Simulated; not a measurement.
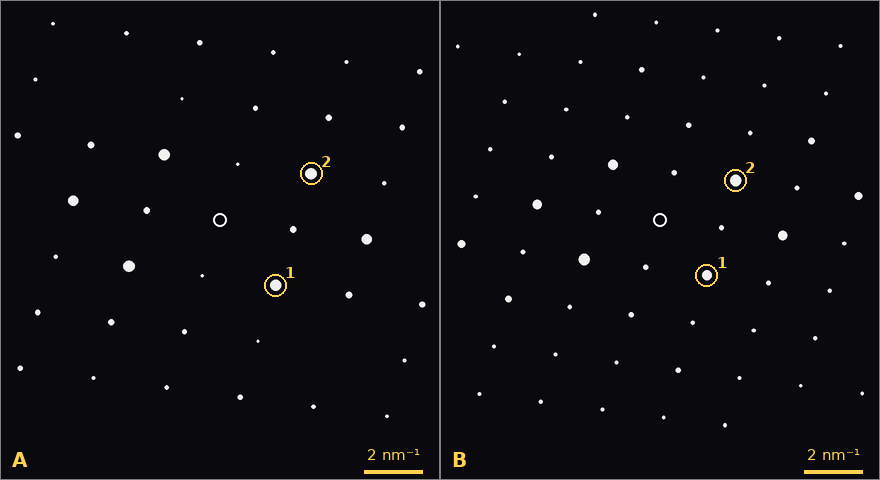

Kinematic electron diffraction patterns (200 kV, B = 0.5 Å², same scale) along [101] of the run's own cell, for the start and the end of one relaxation of KSr2 with DFT, PAW plane waves, r2scan. k mesh 7×7×7. The start is a generated model structure, and the relaxation ends in the nearest stationary point of its symmetry, not necessarily the ground state. Spot 1 is -1 1 1 and spot 2 is -1 -1 1 in both.

Start structure:

```
Sr K
1.0
     0.00000    5.08045    0.00000
     5.08045    0.00000    0.00000
     2.54022    2.54022   -8.96430
Sr K
4 2
Cartesian
  0.0000 2.5402 0.0000
  2.5402 0.0000 0.0000
  2.5402 2.5402 -3.0658
  5.0804 5.0804 -5.8985
  2.5402 2.5402 -6.4902
  5.0804 5.0804 -2.4741
```

Q: Which pattern belongs to the start structure, and which to the relaxed one?

A: A is the start: its cell gives d(1) = 3.335 Å, d(2) = 2.803 Å and an angle of 76.5°. B is the relaxed structure, with d(1) = 3.950 Å (+18.4 %), d(2) = 3.348 Å (+19.4 %) and 77.2°.

Q: Name reflections whose intensity changes strongly on relaxation.

A: 2 -1 -2 goes from 8.5 to 1.6 % of the strongest spot; 1 0 -1 goes from 8.7 to 2.2 % of the strongest spot; 2 2 -2 goes from 3.9 to 11 % of the strongest spot.

Q: Summarise the relaxation behind the change.

A: The volume changed by +69.5 % to 65.37 Å³ an atom; with the mean shift removed, the atoms moved by up to 0.61 Å relative to the cell; the space group stayed I4/mmm (No. 139); the free energy fell by 460 meV an atom. Relaxed cell: a = 5.990 Å, b = 5.990 Å, c = 11.722 Å, α = 75.20°, β = 75.20°, γ = 90.00°.

The run behind this (6 atoms in its input) took 6.2 min on 2 threads of Arm Neoverse V1. Command: `dft run input.yaml --threads 2 --pin off --max-ram 3584MiB --backend cpu --events-out ev --progress --plain --runs-dir out`. The host was shared, so the time is rough. The program was a development build.
